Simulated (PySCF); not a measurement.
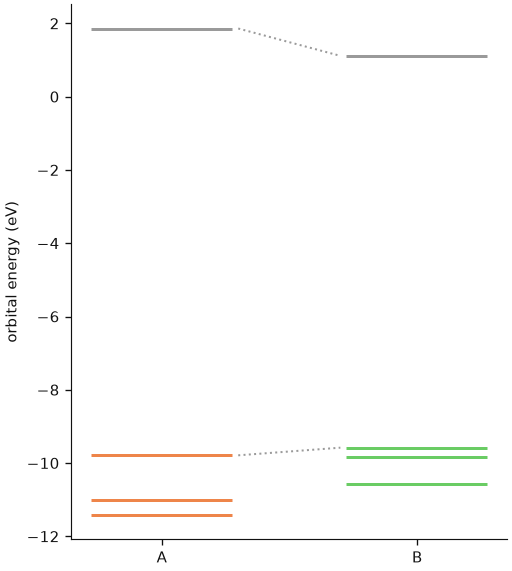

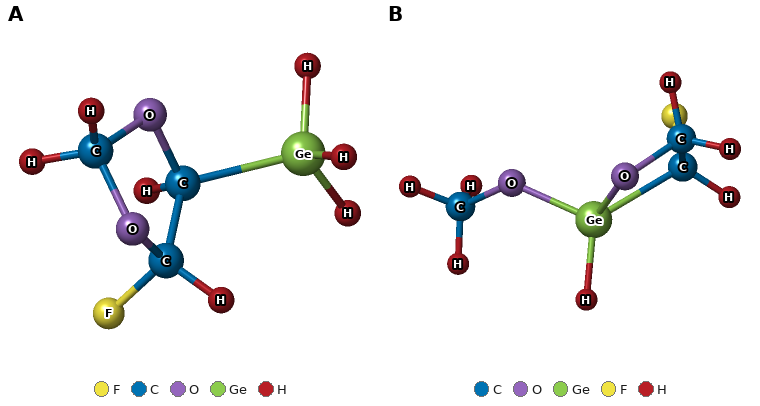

Related molecules: A is C₃H₇FGeO₂, SMILES F[C@@H]1OCO[C@H]1[GeH3], singlet; B is C₃H₇FGeO₂, SMILES C[O][Ge@@H]1[O]C[C@@H]1F, singlet. Frontier orbital energies, ωB97X-D/def2-SVPD with PySCF, at a GFN2-xTB geometry (no frequency check); drawn are at most three filled levels and, in grey, the LUMO with any level within 0.03 eV of it; dotted lines join the HOMOs and the LUMOs.

Q: What does the change do to the frontier levels?

A: From A to B the HOMO rises by 0.21 eV and the LUMO falls by 0.75 eV, so the separation goes from 11.65 to 10.69 eV.

Limits of at least one run: empty levels above zero depend strongly on the basis; one conformer of a flexible molecule; the tight-binding geometry is rougher than a DFT one and adds to the error.

Cost: of two timed runs behind this (TDDFT wB97X-D/def2-SVPD; inputs of 14 atoms), the shorter took 68 s of wall time and the longer 69 s, on one thread of Arm Neoverse V1. The hosts were shared with other jobs, which can slow a run.
